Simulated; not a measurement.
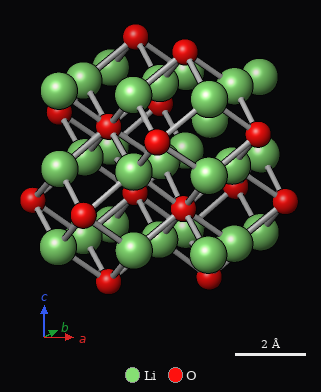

Starting structure of a defect cell of composition Li₆₅O₃₁ (cell charge −2). The picture is a ball-and-stick view of the atoms within 4.2 Å of the atom that moves most (axes of the cell of the calculation (origin shifted)), seen slightly off an axis.

All numbers below come from DFT, PBEsol, PAW, plane waves.

Settings: plane-wave cutoff 420 eV; k-point mesh 1 × 1 × 1; mesh shifted by (0.25, 0.25, 0.25); collinear spin; atoms relaxed in a fixed cell; force threshold 0.03 eV/Å; at most 80 steps.

```
CELL_PARAMETERS angstrom
9.15977 0.00000 0.00000
0.00000 9.15977 0.00000
0.00000 0.00000 9.15977
ATOMIC_POSITIONS crystal
Li 0.37502 0.12882 0.12636
Li 0.37465 0.12417 0.62306
Li 0.37594 0.62260 0.12361
Li 0.37511 0.62599 0.62621
Li 0.87341 0.12759 0.12148
Li 0.87269 0.12588 0.62470
Li 0.87115 0.62383 0.12317
Li 0.87265 0.62833 0.62422
Li 0.12168 0.37348 0.12626
Li 0.12065 0.37429 0.62176
Li 0.12863 0.87827 0.12812
Li 0.11775 0.87563 0.62295
Li 0.62406 0.37679 0.12548
Li 0.62573 0.37352 0.62815
Li 0.62501 0.87621 0.12794
Li 0.62523 0.87989 0.62192
Li 0.12926 0.12085 0.37554
Li 0.12326 0.12481 0.87637
Li 0.12399 0.62355 0.37623
Li 0.12259 0.62018 0.87686
Li 0.62664 0.12550 0.37724
Li 0.62399 0.12256 0.87853
Li 0.62830 0.62336 0.37641
Li 0.62429 0.62591 0.87351
Li 0.49865 0.50435 0.49710
Li 0.12293 0.12503 0.12550
Li 0.12557 0.12642 0.62372
Li 0.12528 0.62619 0.12777
Li 0.12346 0.62798 0.62770
Li 0.62540 0.12411 0.12571
Li 0.62714 0.12745 0.62161
Li 0.62500 0.62558 0.12733
Li 0.62270 0.62223 0.62292
Li 0.37986 0.37829 0.37677
Li 0.37480 0.36983 0.87604
Li 0.37860 0.87661 0.37311
Li 0.37120 0.87891 0.87793
Li 0.87968 0.37521 0.37402
Li 0.87512 0.37669 0.87624
Li 0.87337 0.87472 0.37558
Li 0.87519 0.87753 0.87421
Li 0.37332 0.37618 0.12651
Li 0.37562 0.37669 0.62557
Li 0.37435 0.87877 0.12207
Li 0.37443 0.88011 0.61934
Li 0.87870 0.37572 0.13171
Li 0.87281 0.37418 0.62523
Li 0.87270 0.87609 0.12643
Li 0.87357 0.87331 0.62479
Li 0.37579 0.12454 0.37849
Li 0.37645 0.12690 0.87626
Li 0.37395 0.62503 0.37547
Li 0.37472 0.62495 0.87284
Li 0.87503 0.12512 0.37468
Li 0.87752 0.12775 0.87479
Li 0.87343 0.62733 0.37507
Li 0.87262 0.62543 0.87586
Li 0.12467 0.37470 0.37704
Li 0.12752 0.37487 0.87140
Li 0.12639 0.87682 0.37340
Li 0.12559 0.87314 0.87539
Li 0.61818 0.37291 0.37470
Li 0.62893 0.37107 0.87515
Li 0.62265 0.87361 0.37531
Li 0.62414 0.87832 0.87165
O 0.99934 0.99963 0.99777
O 0.00026 0.99938 0.49742
O 0.99936 0.49975 0.99979
O 0.99643 0.49963 0.49720
O 0.49993 0.00030 0.00175
O 0.49755 0.00164 0.49581
O 0.49736 0.49940 0.99636
O 0.24786 0.25139 0.00352
O 0.24841 0.25051 0.49883
O 0.25290 0.74804 0.99971
O 0.24682 0.74952 0.50176
O 0.74673 0.24712 0.00355
O 0.74749 0.25204 0.49776
O 0.75105 0.75186 0.00118
O 0.75347 0.75311 0.50109
O 0.25145 0.99973 0.25058
O 0.24978 0.00331 0.74932
O 0.24928 0.50029 0.25278
O 0.25056 0.50284 0.74909
O 0.74863 0.99814 0.24882
O 0.75112 0.00168 0.74740
O 0.75137 0.50026 0.24865
O 0.74875 0.50046 0.75292
O 0.99510 0.25028 0.25084
O 0.00101 0.24486 0.74748
O 0.00256 0.75020 0.24811
O 0.00294 0.74943 0.74859
O 0.49945 0.24679 0.24937
O 0.50394 0.24936 0.74882
O 0.49747 0.75241 0.24975
O 0.50093 0.74970 0.75077
```

Question: Where does the relaxation end?

Answer: The energy falls by 2.758 eV per cell of the calculation in 4 geometry steps. The largest force component goes from 1.4 to 0.02 eV/Å. Li34 moves most: 0.26 Å along [−1 −1 −1]. Largest moves by element: Li 0.26 Å, O 0.17 Å. The lattice vectors keep their values. Some distances before and after: Li34–Li62 2.184 → 2.530 Å, Li23–Li33 2.259 → 2.532 Å, Li4–Li33 2.268 → 2.531 Å, Li25–Li34 1.932 → 2.189 Å. Among the angles between lasting bonds that change: O74–Li58–O83 109.4° → 116.3°, O83–Li42–O93 110.0° → 116.3°, O74–Li34–O83 106.4° → 112.5°.

Step by step:

```
step  E − E(0), meV/atom  largest force component, eV/Å
   0                0.00                         1.4356
   1              -20.59                         0.6681
   2              -28.47                         0.1097
   3              -28.59                         0.0828
   4              -28.73                         0.0199
```

The end point in the same view:

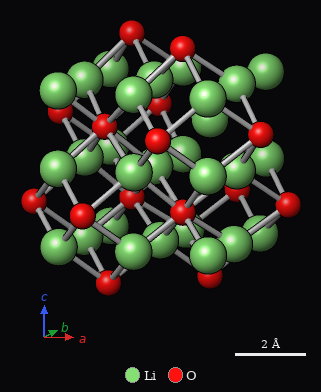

Limits of the set-up: the cell is charged, on a uniform background, and energies carry no finite-size correction.

The PBEsol relaxation behind this (96 atoms in its input) took 8 s of wall time on one NVIDIA GB300 GPU, with 8 threads of Arm Neoverse V2. Command: `dft run in.yaml --threads 8 --pin off --max-ram 118750MiB --runs-dir r --events-out ev --progress --plain --backend cuda --devices 0,`. The host was shared, so the time is rough. The program was a development build.
